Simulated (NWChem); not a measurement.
CH2P2: molecular dynamics

- system: CH2P2, SMILES P#CP
- method: SPZ81/3-21G, RKS (NWChem 7.3.0)

The geometry comes from this level: GFN2-xTB.

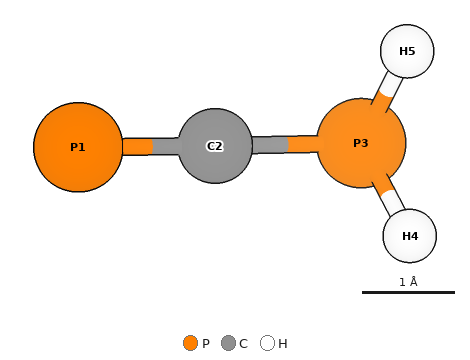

The structure as given in the input (ball-and-stick view, seen at a tilt; atoms are numbered from 1 in the order of the input).

Input:
```python
from ase.io import read
from ase.calculators.nwchem import NWChem
from ase import units
import numpy as np
from ase.md.velocitydistribution import MaxwellBoltzmannDistribution, Stationary, ZeroRotation
from ase.md.verlet import VelocityVerlet

molecule = read('job.sdf')

calc = NWChem(
    label='job',
    theory='dft',
    memory='2200 mb',
    basis='3-21G',
    dft={'xc': 'slater perdew81', 'mult': '1', 'grid': 'coarse', 'mulliken': None},
)
molecule.calc = calc

MaxwellBoltzmannDistribution(molecule, temperature_K=500, rng=np.random.default_rng(9272))
Stationary(molecule)
ZeroRotation(molecule)
dyn = VelocityVerlet(molecule, timestep=0.25 * units.fs, trajectory="opt.traj", logfile="-")
dyn.run(25)
```

File job.sdf:
```

     RDKit          3D

  5  4  0  0  0  0  0  0  0  0999 V2000
   -0.1843   -1.5262    1.8555 P   0  0  0  0  0  0  0  0  0  0  0  0
   -0.1794   -0.4633    0.7115 C   0  0  0  0  0  0  0  0  0  0  0  0
   -0.3452    0.8380   -0.4454 P   0  0  0  0  0  0  0  0  0  0  0  0
   -0.3139    0.0252   -1.5859 H   0  0  0  0  0  0  0  0  0  0  0  0
    1.0227    1.1262   -0.5357 H   0  0  0  0  0  0  0  0  0  0  0  0
  2  1  3  0
  3  2  1  0
  4  3  1  0
  5  3  1  0
M  END
$$$$
```

File job.nwi:
```
title "job"

permanent_dir job

scratch_dir job

start job

geometry units angstrom nocenter noautosym noautoz
  P  -1.9193272463167230e-01 -1.5446233933455191e+00 1.8664281923075590e+00
  C  -1.5462715511500091e-01 -4.2137804155637099e-01 7.1680450225173242e-01
  P  -3.4872582807140778e-01 8.3362955246724113e-01 -4.4714644250681457e-01
  H  -3.4015146426974696e-01 6.3538581499411995e-02 -1.7583981425429656e+00
  H  1.0966455344343857e+00 1.2887404665508357e+00 -7.0854542320982827e-01
end

memory 2200 mb

basis noprint
   * library 3-21G
end

dft
  xc slater perdew81
  mult 1
  grid coarse
  mulliken
end

task dft gradient
```

Run as:
```bash
export ASE_NWCHEM_COMMAND="nwchem PREFIX.nwi > PREFIX.nwo"
python run.py
```

What the program printed:
```
DeprecationWarning: Use thermalize_momenta
Time[ps]      Etot[eV]     Epot[eV]     Ekin[eV]    T[K]
0.0000      -19465.2319  -19465.4164       0.1845   285.5
0.0003      -19465.2319  -19465.4171       0.1852   286.6
0.0005      -19465.2319  -19465.4191       0.1873   289.8
0.0007      -19465.2319  -19465.4225       0.1906   295.0
0.0010      -19465.2319  -19465.4270       0.1951   301.9
0.0013      -19465.2319  -19465.4325       0.2005   310.3
0.0015      -19465.2320  -19465.4384       0.2065   319.5
0.0018      -19465.2320  -19465.4446       0.2126   328.9
0.0020      -19465.2320  -19465.4505       0.2185   338.1
0.0022      -19465.2318  -19465.4556       0.2238   346.3
0.0025      -19465.2318  -19465.4600       0.2282   353.1
0.0028      -19465.2318  -19465.4631       0.2313   357.8
0.0030      -19465.2318  -19465.4647       0.2328   360.2
0.0032      -19465.2318  -19465.4645       0.2327   360.0
0.0035      -19465.2318  -19465.4626       0.2307   357.0
0.0037      -19465.2318  -19465.4589       0.2271   351.3
0.0040      -19465.2318  -19465.4535       0.2217   343.0
0.0043      -19465.2318  -19465.4466       0.2148   332.3
0.0045      -19465.2318  -19465.4384       0.2066   319.6
0.0047      -19465.2318  -19465.4291       0.1973   305.3
0.0050      -19465.2318  -19465.4190       0.1872   289.7
0.0052      -19465.2318  -19465.4084       0.1767   273.4
0.0055      -19465.2317  -19465.3977       0.1660   256.8
0.0057      -19465.2329  -19465.3883       0.1555   240.6
0.0060      -19465.2328  -19465.3783       0.1454   225.0
0.0063      -19465.2328  -19465.3688       0.1360   210.4
```

Trajectory as extended XYZ (Å, eV, eV/Å), 26 frames, from step=0 to step=25:
```
5
Properties=species:S:1:pos:R:3:forces:R:3 step=0 time_fs=0.0 energy=-19465.41641
P    -0.1843   -1.5262    1.8555    0.0452  -0.8865   0.8732
C    -0.1794   -0.4633    0.7115   -0.0930   0.0917   0.0362
P    -0.3452    0.8380   -0.4454   -1.0126   0.9914   0.2354
H    -0.3139    0.0252   -1.5859   -0.1563  -0.6643  -1.1107
H     1.0227    1.1262   -0.5357    1.2167   0.4677  -0.0340
5
Properties=species:S:1:pos:R:3:forces:R:3 step=1 time_fs=0.2 energy=-19465.41708
P    -0.1846   -1.5269    1.8559    0.0442  -0.7846   0.7690
C    -0.1784   -0.4611    0.7112   -0.0751  -0.0455   0.1552
P    -0.3453    0.8375   -0.4454   -0.9937   1.0614   0.2261
H    -0.3134    0.0305   -1.5879   -0.1697  -0.6964  -1.1346
H     1.0220    1.1309   -0.5437    1.1942   0.4651  -0.0157
5
Properties=species:S:1:pos:R:3:forces:R:3 step=2 time_fs=0.5 energy=-19465.41914
P    -0.1849   -1.5276    1.8563    0.0434  -0.6834   0.6661
C    -0.1775   -0.4588    0.7109   -0.0569  -0.1817   0.2722
P    -0.3453    0.8371   -0.4453   -0.9583   1.1254   0.2010
H    -0.3131    0.0353   -1.5906   -0.1820  -0.7174  -1.1427
H     1.0221    1.1359   -0.5517    1.1537   0.4571   0.0034
5
Properties=species:S:1:pos:R:3:forces:R:3 step=3 time_fs=0.8 energy=-19465.42252
P    -0.1852   -1.5284    1.8568    0.0428  -0.5833   0.5649
C    -0.1765   -0.4566    0.7106   -0.0385  -0.3164   0.3865
P    -0.3454    0.8366   -0.4453   -0.9073   1.1832   0.1598
H    -0.3128    0.0397   -1.5940   -0.1930  -0.7274  -1.1346
H     1.0229    1.1412   -0.5598    1.0961   0.4439   0.0234
5
Properties=species:S:1:pos:R:3:forces:R:3 step=4 time_fs=1.0 energy=-19465.42704
P    -0.1856   -1.5291    1.8572    0.0423  -0.4849   0.4659
C    -0.1756   -0.4544    0.7104   -0.0199  -0.4488   0.4977
P    -0.3455    0.8362   -0.4452   -0.8423   1.2344   0.1024
H    -0.3127    0.0437   -1.5981   -0.2029  -0.7262  -1.1102
H     1.0243    1.1467   -0.5678    1.0230   0.4255   0.0443
5
Properties=species:S:1:pos:R:3:forces:R:3 step=5 time_fs=1.2 energy=-19465.43246
P    -0.1859   -1.5299    1.8577    0.0419  -0.3885   0.3694
C    -0.1746   -0.4522    0.7101   -0.0014  -0.5782   0.6051
P    -0.3456    0.8358   -0.4452   -0.7652   1.2791   0.0293
H    -0.3126    0.0472   -1.6029   -0.2114  -0.7144  -1.0699
H     1.0263    1.1525   -0.5758    0.9361   0.4021   0.0661
5
Properties=species:S:1:pos:R:3:forces:R:3 step=6 time_fs=1.5 energy=-19465.43844
P    -0.1862   -1.5306    1.8581    0.0417  -0.2945   0.2760
C    -0.1737   -0.4501    0.7099    0.0170  -0.7042   0.7083
P    -0.3458    0.8354   -0.4451   -0.6776   1.3174  -0.0586
H    -0.3128    0.0503   -1.6083   -0.2187  -0.6927  -1.0145
H     1.0289    1.1586   -0.5837    0.8376   0.3740   0.0888
5
Properties=species:S:1:pos:R:3:forces:R:3 step=7 time_fs=1.8 energy=-19465.44460
P    -0.1865   -1.5314    1.8586    0.0416  -0.2033   0.1858
C    -0.1727   -0.4480    0.7097    0.0353  -0.8261   0.8067
P    -0.3459    0.8351   -0.4451   -0.5820   1.3495  -0.1600
H    -0.3130    0.0530   -1.6142   -0.2246  -0.6619  -0.9448
H     1.0319    1.1648   -0.5916    0.7296   0.3417   0.1123
5
Properties=species:S:1:pos:R:3:forces:R:3 step=8 time_fs=2.0 energy=-19465.45055
P    -0.1868   -1.5322    1.8591    0.0417  -0.1151   0.0992
C    -0.1718   -0.4459    0.7096    0.0534  -0.9435   0.9001
P    -0.3461    0.8348   -0.4451   -0.4804   1.3759  -0.2731
H    -0.3134    0.0553   -1.6208   -0.2291  -0.6231  -0.8626
H     1.0355    1.1713   -0.5994    0.6144   0.3059   0.1363
5
Properties=species:S:1:pos:R:3:forces:R:3 step=9 time_fs=2.2 energy=-19465.45560
P    -0.1871   -1.5330    1.8596    0.0413  -0.0429   0.0300
C    -0.1709   -0.4439    0.7095    0.0712  -1.0390   0.9703
P    -0.3463    0.8345   -0.4450   -0.3746   1.3925  -0.3921
H    -0.3139    0.0573   -1.6279   -0.2323  -0.5776  -0.7691
H     1.0394    1.1779   -0.6072    0.4944   0.2669   0.1608
5
Properties=species:S:1:pos:R:3:forces:R:3 step=10 time_fs=2.5 energy=-19465.46000
P    -0.1874   -1.5337    1.8600    0.0417   0.0383  -0.0486
C    -0.1699   -0.4419    0.7095    0.0885  -1.1456   1.0522
P    -0.3464    0.8342   -0.4450   -0.2680   1.4083  -0.5226
H    -0.3145    0.0588   -1.6354   -0.2343  -0.5266  -0.6666
H     1.0435    1.1847   -0.6148    0.3720   0.2256   0.1856
5
Properties=species:S:1:pos:R:3:forces:R:3 step=11 time_fs=2.8 energy=-19465.46310
P    -0.1877   -1.5345    1.8605    0.0422   0.1158  -0.1231
C    -0.1689   -0.4400    0.7095    0.1053  -1.2465   1.1282
P    -0.3466    0.8340   -0.4450   -0.1619   1.4195  -0.6586
H    -0.3153    0.0601   -1.6433   -0.2349  -0.4714  -0.5568
H     1.0479    1.1917   -0.6223    0.2493   0.1827   0.2103
5
Properties=species:S:1:pos:R:3:forces:R:3 step=12 time_fs=3.0 energy=-19465.46465
P    -0.1880   -1.5353    1.8610    0.0428   0.1893  -0.1933
C    -0.1680   -0.4381    0.7096    0.1216  -1.3412   1.1980
P    -0.3468    0.8338   -0.4450   -0.0581   1.4267  -0.7975
H    -0.3162    0.0611   -1.6516   -0.2344  -0.4134  -0.4420
H     1.0525    1.1987   -0.6298    0.1281   0.1387   0.2348
5
Properties=species:S:1:pos:R:3:forces:R:3 step=13 time_fs=3.2 energy=-19465.46451
P    -0.1883   -1.5361    1.8615    0.0435   0.2588  -0.2592
C    -0.1670   -0.4363    0.7097    0.1371  -1.4295   1.2614
P    -0.3470    0.8336   -0.4450    0.0418   1.4304  -0.9373
H    -0.3173    0.0618   -1.6601   -0.2326  -0.3539  -0.3239
H     1.0571    1.2059   -0.6370    0.0102   0.0943   0.2590
5
Properties=species:S:1:pos:R:3:forces:R:3 step=14 time_fs=3.5 energy=-19465.46259
P    -0.1886   -1.5368    1.8619    0.0444   0.3241  -0.3205
C    -0.1660   -0.4346    0.7099    0.1520  -1.5109   1.3181
P    -0.3472    0.8335   -0.4450    0.1365   1.4310  -1.0757
H    -0.3185    0.0624   -1.6688   -0.2298  -0.2941  -0.2045
H     1.0618    1.2130   -0.6441   -0.1031   0.0499   0.2825
5
Properties=species:S:1:pos:R:3:forces:R:3 step=15 time_fs=3.8 energy=-19465.45890
P    -0.1890   -1.5376    1.8624    0.0454   0.3851  -0.3772
C    -0.1650   -0.4330    0.7102    0.1661  -1.5854   1.3682
P    -0.3473    0.8334   -0.4450    0.2252   1.4290  -1.2106
H    -0.3199    0.0627   -1.6777   -0.2260  -0.2349  -0.0856
H     1.0663    1.2203   -0.6511   -0.2106   0.0062   0.3053
5
Properties=species:S:1:pos:R:3:forces:R:3 step=16 time_fs=4.0 energy=-19465.45352
P    -0.1893   -1.5383    1.8628    0.0464   0.4418  -0.4293
C    -0.1640   -0.4314    0.7105    0.1794  -1.6526   1.4114
P    -0.3475    0.8333   -0.4451    0.3071   1.4248  -1.3403
H    -0.3214    0.0629   -1.6866   -0.2212  -0.1775   0.0311
H     1.0708    1.2275   -0.6578   -0.3116  -0.0366   0.3271
5
Properties=species:S:1:pos:R:3:forces:R:3 step=17 time_fs=4.2 energy=-19465.44661
P    -0.1895   -1.5391    1.8633    0.0476   0.4940  -0.4768
C    -0.1630   -0.4299    0.7109    0.1918  -1.7124   1.4476
P    -0.3477    0.8332   -0.4452    0.3818   1.4189  -1.4631
H    -0.3230    0.0630   -1.6955   -0.2156  -0.1224   0.1443
H     1.0750    1.2347   -0.6644   -0.4055  -0.0781   0.3480
5
Properties=species:S:1:pos:R:3:forces:R:3 step=18 time_fs=4.5 energy=-19465.43838
P    -0.1898   -1.5398    1.8637    0.0488   0.5418  -0.5196
C    -0.1620   -0.4285    0.7114    0.2033  -1.7647   1.4769
P    -0.3479    0.8331   -0.4453    0.4491   1.4113  -1.5778
H    -0.3247    0.0630   -1.7043   -0.2093  -0.0703   0.2528
H     1.0791    1.2418   -0.6708   -0.4919  -0.1181   0.3677
5
Properties=species:S:1:pos:R:3:forces:R:3 step=19 time_fs=4.8 energy=-19465.42908
P    -0.1902   -1.5405    1.8641    0.0501   0.5850  -0.5577
C    -0.1610   -0.4272    0.7119    0.2139  -1.8093   1.4991
P    -0.3480    0.8331   -0.4455    0.5090   1.4023  -1.6832
H    -0.3266    0.0630   -1.7129   -0.2024  -0.0217   0.3557
H     1.0828    1.2489   -0.6769   -0.5706  -0.1564   0.3861
5
Properties=species:S:1:pos:R:3:forces:R:3 step=20 time_fs=5.0 energy=-19465.41900
P    -0.1905   -1.5413    1.8645    0.0515   0.6238  -0.5913
C    -0.1600   -0.4260    0.7125    0.2235  -1.8462   1.5144
P    -0.3482    0.8331   -0.4457    0.5615   1.3921  -1.7787
H    -0.3286    0.0630   -1.7213   -0.1949   0.0231   0.4524
H     1.0862    1.2559   -0.6828   -0.6415  -0.1927   0.4032
5
Properties=species:S:1:pos:R:3:forces:R:3 step=21 time_fs=5.2 energy=-19465.40845
P    -0.1908   -1.5420    1.8650    0.0530   0.6580  -0.6202
C    -0.1589   -0.4249    0.7132    0.2321  -1.8754   1.5226
P    -0.3483    0.8332   -0.4459    0.6068   1.3804  -1.8638
H    -0.3307    0.0630   -1.7295   -0.1870   0.0640   0.5423
H     1.0892    1.2628   -0.6885   -0.7049  -0.2271   0.4191
5
Properties=species:S:1:pos:R:3:forces:R:3 step=22 time_fs=5.5 energy=-19465.39773
P    -0.1910   -1.5426    1.8653    0.0545   0.6877  -0.6446
C    -0.1579   -0.4239    0.7140    0.2398  -1.8969   1.5239
P    -0.3484    0.8333   -0.4461    0.6452   1.3674  -1.9384
H    -0.3329    0.0630   -1.7373   -0.1787   0.1010   0.6254
H     1.0917    1.2695   -0.6939   -0.7607  -0.2593   0.4336
5
Properties=species:S:1:pos:R:3:forces:R:3 step=23 time_fs=5.8 energy=-19465.38834
P    -0.1913   -1.5433    1.8657    0.0559   0.7131  -0.6645
C    -0.1568   -0.4229    0.7149    0.2466  -1.9109   1.5187
P    -0.3485    0.8334   -0.4464    0.6732   1.3608  -1.9895
H    -0.3352    0.0631   -1.7448   -0.1699   0.1257   0.6881
H     1.0939    1.2761   -0.6990   -0.8059  -0.2886   0.4473
5
Properties=species:S:1:pos:R:3:forces:R:3 step=24 time_fs=6.0 energy=-19465.37825
P    -0.1916   -1.5440    1.8661    0.0575   0.7339  -0.6801
C    -0.1557   -0.4221    0.7158    0.2523  -1.9171   1.5064
P    -0.3486    0.8335   -0.4468    0.7009   1.3438  -2.0463
H    -0.3376    0.0633   -1.7518   -0.1610   0.1566   0.7602
H     1.0955    1.2825   -0.7039   -0.8496  -0.3173   0.4597
5
Properties=species:S:1:pos:R:3:forces:R:3 step=25 time_fs=6.2 energy=-19465.36882
P    -0.1919   -1.5446    1.8664    0.0590   0.7504  -0.6912
C    -0.1546   -0.4214    0.7168    0.2570  -1.9157   1.4875
P    -0.3487    0.8336   -0.4471    0.7220   1.3251  -2.0925
H    -0.3402    0.0635   -1.7584   -0.1520   0.1837   0.8254
H     1.0966    1.2887   -0.7086   -0.8860  -0.3436   0.4708
```

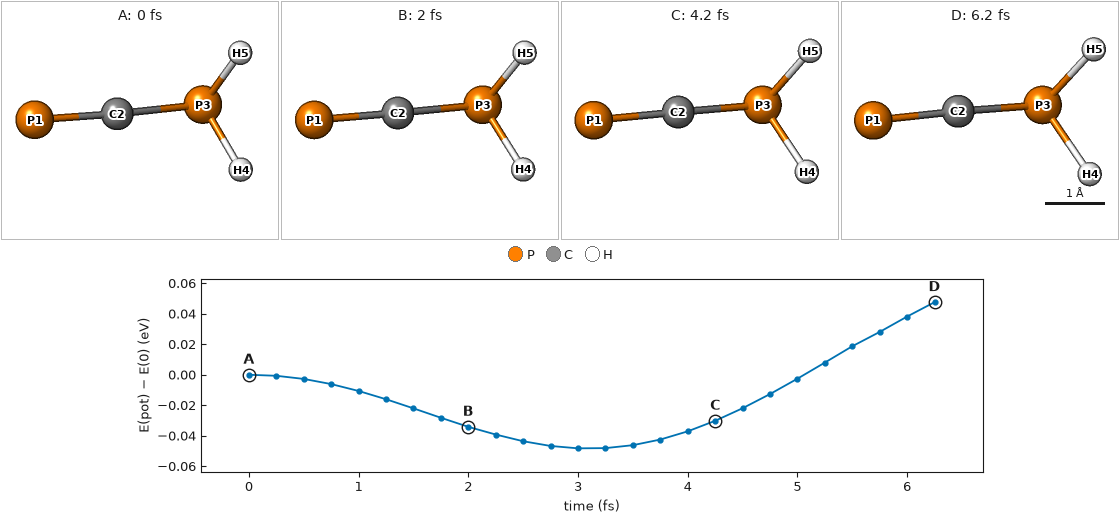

Frames of the molecular dynamics (ball-and-stick, seen at a tilt) above the curves, on which the letters mark them. The trajectory kept here has 26 frames over 6.25 fs. The potential energy ends 0.048 eV above its first value. After an unweighted best fit of the last frame on the first, the root-mean-square displacement is 0.11 Å.

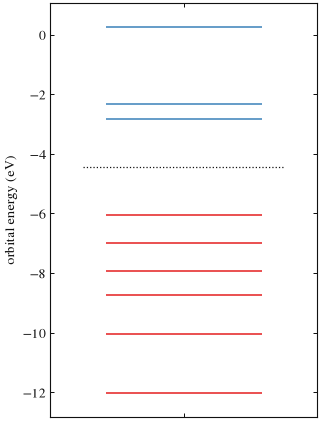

Orbital energies near the frontier; the dotted line parts filled from empty levels, and levels within 0.02 eV of each other stand side by side. Highest filled −6.06 eV, lowest empty −2.83 eV, 3.23 eV apart.

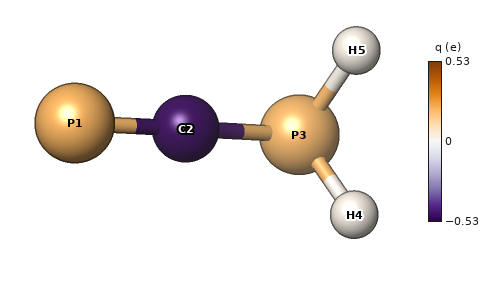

Löwdin charges, as the colour of each atom (ball-and-stick view, seen at a tilt; atoms are numbered from 1 in the order of the input). By element: P +0.21 to +0.22, C −0.50 and H +0.03 e.

Results in brief:

| quantity | value |
| --- | --- |
| outcome | finished |
| trajectory | 26 frames kept, 6.25 fs |
| potential energy (last step) | −715.339116 hartree |
| basis functions (last step) | 39 |
| largest force (last step) | 2.580 eV/Å |
| HOMO (last step) | −6.06 eV |
| LUMO (last step) | −2.83 eV |
| dipole moment (last step) | 1.48 D |
| hardware | 1 thread of Intel Xeon @ 2.50GHz (Skylake/Cascade Lake), 16 GiB of memory available, shared host |
| wall time | 53 s |
| peak memory | 0.11 GiB |

Remarks:

So short a trajectory is not equilibrated.
